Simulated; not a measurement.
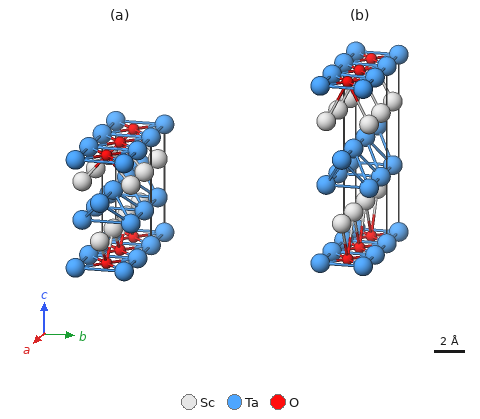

The structure of crystalline Sc$_{2}$Ta$_{3}$O (a generated structure, set up in P-4m2) (coarse preliminary run) before (left) and after (right) a relaxation, at one scale.

The picture is a ball-and-stick view of the cell of the calculation, repeated 3 × 1 × 1 with one cell outlined, seen slightly off an axis.

Method: DFT PBE, scalar-relativistic, plane waves, PAW. (plane-wave cutoff 420 eV; k-point mesh 6 × 6 × 2; occupations gaussian; smearing width 0.1 eV; no spin polarisation; cell and atoms relaxed; force threshold 0.04 eV/Å; at most 70 steps)

Q: Describe what moved and what it gained.

A: The largest moves relative to the cell, 0.35 Å, are those of Sc atoms. Largest moves by element: Sc 0.35 Å, Ta 0.31 Å. O stays in place. The drawn cell changes as follows: a = b 3.385 → 2.981 Å (−11.9 %), c 7.519 → 12.346 Å (+64.2 %); the volume changes by +27.4 %. Near-neighbour distances that change, for instance: Ta–Ta 3.344 → 5.265 Å, Sc–Ta 2.679 → 4.431 Å, Sc–Ta 2.586 → 3.231 Å, O–Sc 2.586 → 3.231 Å. The space group stays P-4m2 (No. 115). The energy falls by 6.129 eV per cell of the calculation in 20 accepted moves (23 points after the start). Largest force component: 2.2 eV/Å at the start, 0.0024 eV/Å at the end. Pressure: 29.24 GPa at the start and 0.00 GPa at the end. The SCF was repeated 3 times at an unchanged geometry on a basis and grid sized afresh for the cell, which shifted the energy by 0.538 eV per cell of the calculation at most. The run took 3.8 min on 1 thread of Intel(R) Xeon(R) Processor @ 2.70GHz, with other jobs on the host, peak memory 0.42 GiB.

Limits of the set-up: the k-point mesh may be coarse for a cell with partly filled bands.
